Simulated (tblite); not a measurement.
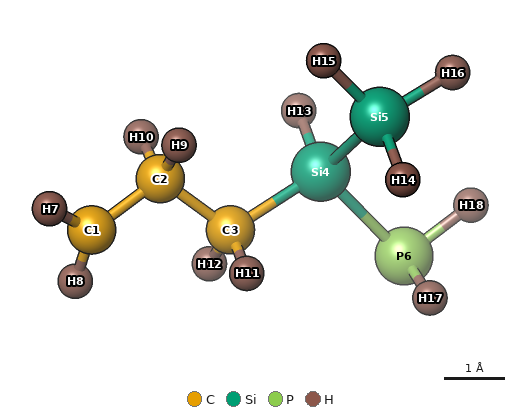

Starting structure of C$_{3}$H$_{12}$PSi$_{2}$ (multiplicity 2). Style: ball-and-stick. Shown from a free direction.

Theory: GFN2-xTB geometry optimisation, gas phase in tblite 0.8.0.

```xyz
18

C    -3.0020   -0.4255    0.8331
C    -1.8672   -0.0840   -0.0679
C    -0.5522   -0.7326    0.4385
Si    0.9541   -0.3696   -0.6165
Si    1.5260    1.8511   -0.4385
P     2.6156   -1.6735    0.1228
H    -3.8590    0.2526    0.8894
H    -3.1029   -1.4088    1.2683
H    -1.7577    0.9992   -0.0968
H    -2.1018   -0.4296   -1.0692
H    -0.3658   -0.4083    1.4636
H    -0.7008   -1.8207    0.4772
H     0.6894   -0.7537   -2.0124
H     1.8132    2.1997    0.9697
H     0.4080    2.7153   -0.9310
H     2.7407    2.1375   -1.2414
H     2.8889   -0.9711    1.3296
H     3.6648   -1.0718   -0.6100
```

**Predict the outcome.**

The atom that moves furthest after the best rigid fit is H7 (1.15 Å). By element the largest moves are H 1.15 Å, Si 0.15 Å, P 0.11 Å, C 0.08 Å. Near-neighbour distances that change, for instance: P6–H17 1.423 → 1.383 Å, C3–Si4 1.874 → 1.913 Å, Si4–Si5 2.300 → 2.335 Å, P6–H18 1.414 → 1.381 Å. Bond angles that change, for instance: Si5–Si4–P6 110.6° → 116.7°, P6–Si4–H13 107.1° → 103.1°, Si4–P6–H18 97.6° → 94.4°. After 158 geometry steps the energy has fallen by 0.192 eV.

The structure at the end:

```xyz
18

C    -2.9897   -0.4174    0.7809
C    -1.8275   -0.0289   -0.0275
C    -0.5694   -0.7904    0.4520
Si    0.9790   -0.3706   -0.5899
Si    1.4437    1.9178   -0.5513
P     2.5831   -1.7418    0.2029
H    -3.1396    0.0150    1.7518
H    -3.5534   -1.2957    0.5310
H    -1.6299    1.0431    0.0610
H    -1.9900   -0.2660   -1.0809
H    -0.3957   -0.5509    1.5037
H    -0.7673   -1.8637    0.4082
H     0.7407   -0.8859   -1.9550
H     1.4203    2.4567    0.8137
H     0.4704    2.6881   -1.3286
H     2.7697    2.2224   -1.0967
H     2.8446   -0.9932    1.3356
H     3.6023   -1.1323   -0.5026
```

The end point in the same view:

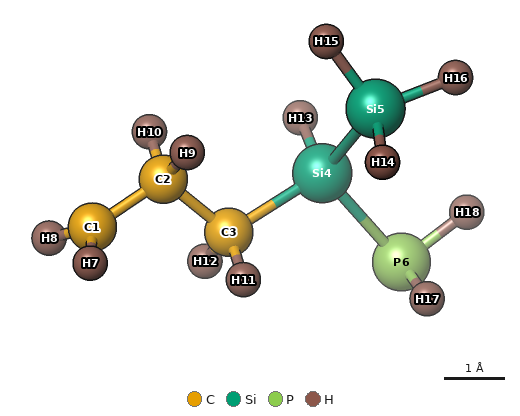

The GFN2-xTB geometry optimisation behind this (18 atoms in its input) took 1.1 s (wall time) on one thread of Arm Neoverse V2, with a peak memory of 0.18 GiB. The host was shared with other jobs.
